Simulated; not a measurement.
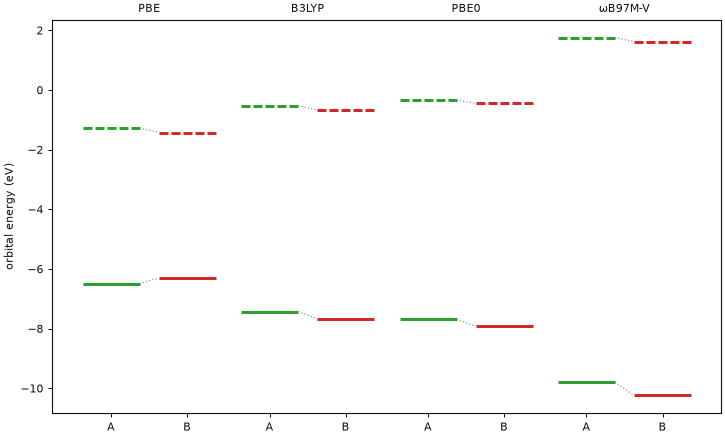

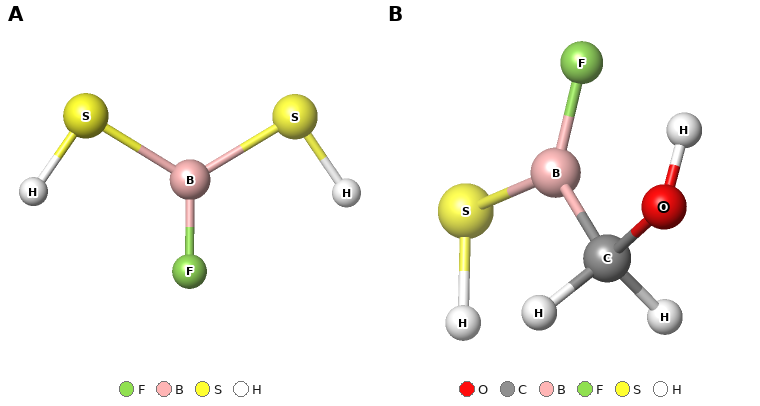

One change: A, BH₂S₂F (SMILES FB(S)S), becomes B, CH₄BFOS (SMILES OCB(F)S). SH on B is replaced by CH₃O (bound through C). HOMO (solid) and LUMO (dashed) computed in def2-TZVPP at PBE0-D4/def2-TZVP geometries, both minima by their frequencies, gas phase. Empty levels above zero depend strongly on the basis.

**What does the change do to HOMO and LUMO?**

PBE: the HOMO rises by 0.19 eV, the LUMO falls by 0.15 eV, and the separation goes from 5.21 to 4.87 eV. B3LYP: the HOMO falls by 0.24 eV, the LUMO falls by 0.15 eV, and the separation goes from 6.91 to 6.99 eV. PBE0: the HOMO falls by 0.23 eV, the LUMO falls by 0.11 eV, and the separation goes from 7.35 to 7.47 eV. ωB97M-V: the HOMO falls by 0.43 eV, the LUMO falls by 0.13 eV, and the separation goes from 11.56 to 11.86 eV.

**Do the functionals agree on the effect?**

Not on every direction; the HOMO shift lies between −0.43 and 0.19 eV and the LUMO shift between −0.15 and −0.11 eV, while the separations themselves differ by up to 7.0 eV between functionals.

Caveats: one conformer of each flexible molecule.
